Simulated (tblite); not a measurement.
**C2H7AlFN (SMILES C[N](C)[AlH][F]) at 3 levels**

Aim: a comparison of 3 runs (GFN2-xTB, GFN1-xTB, IPEA1-xTB) of C2H7AlFN. 

The results are computed with tblite 0.8.0.

32 further runs of the same task are left out: 32 set aside as unsound or not needed.

## Step 1: The molecule

The species is C2H7AlFN (12 atoms), meant as a singlet with charge 0. As SMILES, `C[N](C)[AlH][F]`. One bond was lengthened or shortened from a relaxed shape.

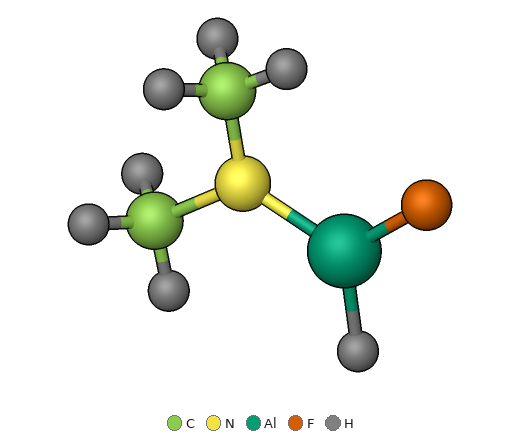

Viewed from a chosen angle; carbon green, nitrogen yellow, aluminium teal, fluorine orange, hydrogen grey.

## Step 2: Energy and gradient at GFN2-xTB (run 1)

xtb_job.py

```python
import json
import numpy as np
from ase import Atom, Atoms
from tblite.ase import TBLite
from ase.units import kcal, mol as mol_
from ase.units import Debye

mol = Atoms([
    Atom("C", (-1.263609, -0.794434, 0.202406)),
    Atom("N", (-0.189009, 0.115766, -0.115894)),
    Atom("C", (1.270200, -0.365500, 0.510500)),
    Atom("Al", (-0.381909, 1.586766, -1.065594)),
    Atom("F", (-1.896109, 1.943566, -1.622394)),
    Atom("H", (-1.401209, -0.889834, 1.288706)),
    Atom("H", (-1.066409, -1.801734, -0.190594)),
    Atom("H", (-2.205309, -0.445234, -0.225994)),
    Atom("H", (1.235400, -0.438500, 1.606600)),
    Atom("H", (2.059500, 0.345400, 0.250400)),
    Atom("H", (1.569500, -1.351000, 0.126800)),
    Atom("H", (0.823491, 2.541866, -1.384394)),
])
start = mol.get_positions()

mol.calc = TBLite(method="GFN2-xTB", charge=0, multiplicity=1, accuracy=0.1)
print(f"Energy: {mol.get_potential_energy() / (kcal / mol_):.6f} kcal/mol")
print(f"Dipole: {np.linalg.norm(mol.get_dipole_moment()) / Debye:.4f} D")
for a, q in zip(mol, mol.get_charges()):
    print(f"{a.symbol}{a.index + 1} {q:+.4f}")
print("Forces (eV/angstrom):")
for a, F in zip(mol, mol.get_forces()):
    print(f"{a.symbol:<2} {F[0]:11.6f} {F[1]:11.6f} {F[2]:11.6f}")
json.dump(dict(energy=mol.get_potential_energy(), forces=mol.get_forces().tolist(), dipole=mol.get_dipole_moment().tolist(), charges=mol.get_charges().tolist(),
               symbols=mol.get_chemical_symbols(), start=start.tolist(), final=mol.positions.tolist()), open("results.json", "w"))
```

Launch:

```
python xtb_job.py
```

The program printed:

```text
------------------------------------------------------------
  cycle        total energy    energy error   density error
------------------------------------------------------------
      1     -16.45202781750  -1.6598429E+01   4.3302642E-01
      2     -16.63691933523  -1.8489152E-01   3.3243235E-01
      3     -16.65179117029  -1.4871835E-02   1.3658520E-01
      4     -16.65514020689  -3.3490366E-03   2.6468681E-02
      5     -16.65915927964  -4.0190728E-03   2.1259465E-02
      6     -16.65938764538  -2.2836574E-04   5.6184072E-03
      7     -16.65940355759  -1.5912210E-05   2.0535374E-03
      8     -16.65940721879  -3.6612000E-06   1.2161900E-03
      9     -16.65940737983  -1.6104184E-07   7.7520076E-04
     10     -16.65940772971  -3.4987626E-07   1.6616177E-04
     11     -16.65940779050  -6.0795948E-08   6.3386868E-05
     12     -16.65940779354  -3.0417660E-09   3.6208928E-05
     13     -16.65940779869  -5.1468128E-09   9.2714134E-06
     14     -16.65940779887  -1.7594104E-10   2.4580757E-06
     15     -16.65940779887  -2.0641266E-12   7.5534179E-07
------------------------------------------------------------

 total:                                   0.013 sec
Energy: -10453.936223 kcal/mol
Dipole: 2.3312 D
C1 -0.0255
N2 -0.2461
C3 -0.0551
Al4 +0.4119
F5 -0.2521
H6 +0.0324
H7 +0.0323
H8 +0.0678
H9 +0.0460
H10 +0.0525
H11 +0.0461
H12 -0.1103
Forces (eV/angstrom):
C     0.161088   -0.543070    0.370389
N     3.412112   -1.305877    1.577212
C    -2.218678    0.536132   -0.833199
Al    0.501719    0.783222   -0.366473
F     0.119483    0.108917   -0.042185
H    -0.013374    0.031068   -0.044495
H    -0.021497    0.048175   -0.013283
H     0.137302    0.149350   -0.060605
H    -0.429049    0.164156   -0.399694
H    -0.571469    0.081220   -0.179437
H    -0.492032    0.338375   -0.117617
H    -0.585605   -0.391670    0.109386
```

Run time: 0.45 s. Hardware: 1 thread of Intel Xeon at 2.50GHz (Skylake/Cascade Lake), shared host.

## Step 3: Energy and gradient at GFN1-xTB (run 2)

job.py

```python
import json
import numpy as np
from tblite.interface import Calculator

symbols = ["C", "N", "C", "Al", "F", "H", "H", "H", "H", "H", "H", "H"]
numbers = np.array([6, 7, 6, 13, 9, 1, 1, 1, 1, 1, 1, 1])
positions = np.array([
    [-1.263609, -0.794434, 0.202406],
    [-0.189009, 0.115766, -0.115894],
    [1.270200, -0.365500, 0.510500],
    [-0.381909, 1.586766, -1.065594],
    [-1.896109, 1.943566, -1.622394],
    [-1.401209, -0.889834, 1.288706],
    [-1.066409, -1.801734, -0.190594],
    [-2.205309, -0.445234, -0.225994],
    [1.235400, -0.438500, 1.606600],
    [2.059500, 0.345400, 0.250400],
    [1.569500, -1.351000, 0.126800],
    [0.823491, 2.541866, -1.384394],
]) / 0.5291772  # angstrom to bohr

calculator = Calculator("GFN1-xTB", numbers, positions, charge=0, uhf=0)
calculator.set("accuracy", 0.1)
sp = calculator.singlepoint()

print(f"Energy: {sp.get('energy'):.8f} Eh")
eps = np.atleast_2d(sp.get("orbital-energies")) * 27.211386
occ = np.atleast_2d(sp.get("orbital-occupations"))
filled = occ.sum(axis=0) if eps.shape[0] == 1 else occ[0]
homo = np.nonzero(filled > 0.5)[0].max()
print(f"HOMO {eps[0, homo]:.4f} eV")
if homo + 1 < eps.shape[1]:
    print(f"LUMO {eps[0, homo + 1]:.4f} eV, gap {eps[0, homo + 1] - eps[0, homo]:.4f} eV")
mu = sp.get("dipole") * 2.541746
print(f"dipole: {np.linalg.norm(mu):.4f} D, components " + " ".join(f"{c:.4f}" for c in mu))
q = sp.get("charges")
g = sp.get("gradient")
print("atom     charge      dE/dx        dE/dy        dE/dz   (Eh/bohr)")
for i, s in enumerate(symbols):
    print(f"{s:<2}{i + 1:<3} {q[i]:9.4f} {g[i, 0]:12.7f} {g[i, 1]:12.7f} {g[i, 2]:12.7f}")
print(f"gradient norm {np.linalg.norm(g):.6f} Eh/bohr")
out = {k: np.asarray(sp.get(k)).tolist() for k in ("energy", "gradient", "charges", "dipole", "orbital-energies", "orbital-occupations")}
out.update(symbols=symbols, positions=(positions * 0.529177210903).tolist())
json.dump(out, open("results.json", "w"))
```

Launch:

```
python job.py
```

The program printed:

```text
------------------------------------------------------------
  cycle        total energy    energy error   density error
------------------------------------------------------------
      1     -17.50639425936  -1.7634235E+01   5.6387870E-01
      2     -17.66024632592  -1.5385207E-01   2.9634074E-01
      3     -17.66330771260  -3.0613867E-03   1.0689113E-01
      4     -17.66521751515  -1.9098026E-03   1.4311088E-02
      5     -17.66526683720  -4.9322047E-05   1.1839470E-03
      6     -17.66526869768  -1.8604825E-06   4.4657584E-04
      7     -17.66526890654  -2.0885706E-07   1.0903770E-04
      8     -17.66526893581  -2.9268818E-08   4.3883973E-05
      9     -17.66526894048  -4.6749200E-09   1.3058689E-05
     10     -17.66526894100  -5.1751670E-10   2.5350322E-06
     11     -17.66526894102  -1.3805845E-11   2.5386291E-07
------------------------------------------------------------

 total:                                   0.010 sec
Energy: -17.66526894 Eh
HOMO -10.1654 eV
LUMO -6.6144 eV, gap 3.5510 eV
dipole: 2.5994 D, components 1.8721 -1.3207 1.2279
atom     charge      dE/dx        dE/dy        dE/dz   (Eh/bohr)
C 1      0.0851    0.0018949    0.0167388   -0.0098860
N 2     -0.4185   -0.0611312    0.0162183   -0.0238354
C 3      0.0388    0.0415518   -0.0071912    0.0138458
Al4      0.5554   -0.0149626   -0.0204797    0.0092285
F 5     -0.3527   -0.0021278    0.0014436   -0.0013430
H 6      0.0140    0.0007531   -0.0001449   -0.0002013
H 7      0.0139    0.0006281    0.0002881    0.0004399
H 8      0.0455    0.0005966   -0.0031905    0.0020993
H 9      0.0290    0.0069288   -0.0026924    0.0054219
H 10     0.0337    0.0058840   -0.0037610    0.0036525
H 11     0.0290    0.0076115   -0.0045963    0.0023437
H 12    -0.0732    0.0123727    0.0073673   -0.0017658
gradient norm 0.090081 Eh/bohr
```

It took 0.39 s on 1 thread of Intel Xeon at 2.50GHz (Skylake/Cascade Lake), shared host.

## Step 4: Energy and forces at IPEA1-xTB (run 3)

calc.py

```python
# IPEA1-xTB energy and gradient
import json
import numpy as np
from tblite.interface import Calculator

symbols = ["C", "N", "C", "Al", "F", "H", "H", "H", "H", "H", "H", "H"]
numbers = np.array([6, 7, 6, 13, 9, 1, 1, 1, 1, 1, 1, 1])
positions = np.array([  # bohr
    [-2.387875, -1.501263, 0.382492],
    [-0.357175, 0.218766, -0.219008],
    [2.400330, -0.690695, 0.964705],
    [-0.721703, 2.998553, -2.013681],
    [-3.583127, 3.672807, -3.065880],
    [-2.647901, -1.681543, 2.435301],
    [-2.015221, -3.404784, -0.360170],
    [-4.167430, -0.841370, -0.427067],
    [2.334568, -0.828645, 3.036034],
    [3.891891, 0.652711, 0.473187],
    [2.965925, -2.553020, 0.239617],
    [1.556172, 4.803431, -2.616126],
])

tb = Calculator("IPEA1-xTB", numbers, positions, charge=0, uhf=0)
tb.set("accuracy", 0.1)
tb.add("spin-polarization", 1.0)
result = tb.singlepoint()

print(f"Total energy: {result.get('energy') * 27.211386:.8f} eV")
eps = np.atleast_2d(result.get("orbital-energies")) * 27.211386
occ = np.atleast_2d(result.get("orbital-occupations"))
filled = occ.sum(axis=0) if eps.shape[0] == 1 else occ[0]
homo = np.nonzero(filled > 0.5)[0].max()
print(f"HOMO {eps[0, homo]:.4f} eV")
if homo + 1 < eps.shape[1]:
    print(f"LUMO {eps[0, homo + 1]:.4f} eV, gap {eps[0, homo + 1] - eps[0, homo]:.4f} eV")
mu = result.get("dipole") * 2.541746
print(f"Dipole moment: {np.linalg.norm(mu):.4f} D, components " + " ".join(f"{c:.4f}" for c in mu))
q = result.get("charges")
g = result.get("gradient")
print("atom     charge      dE/dx        dE/dy        dE/dz   (Eh/bohr)")
for i, s in enumerate(symbols):
    print(f"{s:<2}{i + 1:<3} {q[i]:9.4f} {g[i, 0]:12.7f} {g[i, 1]:12.7f} {g[i, 2]:12.7f}")
print(f"gradient norm {np.linalg.norm(g):.6f} Eh/bohr")
out = {k: np.asarray(result.get(k)).tolist() for k in ("energy", "gradient", "charges", "dipole", "orbital-energies", "orbital-occupations")}
out.update(symbols=symbols, positions=(positions * 0.529177210903).tolist())
json.dump(out, open("results.json", "w"))
```

Launch:

```
python calc.py
```

The program printed:

```text
------------------------------------------------------------
  cycle        total energy    energy error   density error
------------------------------------------------------------
      1     -19.07728872336  -1.9260126E+01   3.6168296E-01
      2     -19.31071923480  -2.3343051E-01   2.0427663E-01
      3     -19.29860797858   1.2111256E-02   1.2841893E-01
      4     -19.38874393094  -9.0135952E-02   2.4332050E-02
      5     -19.39203049572  -3.2865648E-03   4.5734101E-03
      6     -19.39225843781  -2.2794210E-04   1.3354042E-03
      7     -19.39227005422  -1.1616410E-05   4.9029180E-04
      8     -19.39227109336  -1.0391342E-06   1.3315221E-04
      9     -19.39227100255   9.0809426E-08   1.5139781E-04
     10     -19.39227120604  -2.0349440E-07   2.2690520E-05
     11     -19.39227120763  -1.5929231E-09   8.0720412E-07
------------------------------------------------------------

 total:                                   0.036 sec
Total energy: -527.69057725 eV
HOMO -10.6649 eV
LUMO -6.3276 eV, gap 4.3374 eV
Dipole moment: 3.0282 D, components 2.1065 -1.6122 1.4605
atom     charge      dE/dx        dE/dy        dE/dz   (Eh/bohr)
C 1      0.0126    0.0023927    0.0214980   -0.0127053
N 2     -0.2935   -0.0774787    0.0139733   -0.0261775
C 3      0.0016    0.0516347   -0.0071119    0.0160942
Al4      0.4113   -0.0306187   -0.0306403    0.0119818
F 5     -0.2864   -0.0027987    0.0049749   -0.0036591
H 6      0.0221    0.0006155   -0.0003854    0.0030703
H 7      0.0221    0.0014940   -0.0026542   -0.0006974
H 8      0.0372   -0.0013238   -0.0023829    0.0011639
H 9      0.0420    0.0093237   -0.0034457    0.0102954
H 10     0.0420    0.0100993   -0.0031710    0.0042411
H 11     0.0420    0.0112218   -0.0086857    0.0018068
H 12    -0.0530    0.0254384    0.0180308   -0.0054142
gradient norm 0.118844 Eh/bohr
```

Run time: 0.39 s. Hardware: 1 thread of Intel Xeon at 2.50GHz (Skylake/Cascade Lake), shared host.

## Step 5: The series

| run | level | spin polarization | energy (Eh) | dipole moment (D) | largest force (eV/Å) | wall time |
| --- | --- | --- | --- | --- | --- | --- |
| 1 | GFN2-xTB | – | -16.659408 | 2.33 | 3.979 | 0.45 s |
| 2 | GFN1-xTB | – | -17.665269 | 2.60 | 3.476 | 0.39 s |
| 3 | IPEA1-xTB | 1 | -19.392271 | 3.03 | 4.266 | 0.39 s |

## Step 6: Outcome

| quantity | value |
| --- | --- |
| run 3: total energy | -19.39227 Eh |
| run 3: dipole moment | 3.03 D |
| run 3: HOMO energy | -10.66 eV |
| run 3: LUMO energy | -6.33 eV |
| run 3: HOMO–LUMO gap | 4.34 eV |
| run 3: largest force on an atom | 4.266 eV/Å |

What this shows: The dipole moment (its size) runs from 2.33 D (GFN2-xTB) to 3.03 D (IPEA1-xTB). Force-field and semi-empirical energies have zeros of their own, so their totals don't compare. All runs together took 1.2 s, the longest 0.45 s.
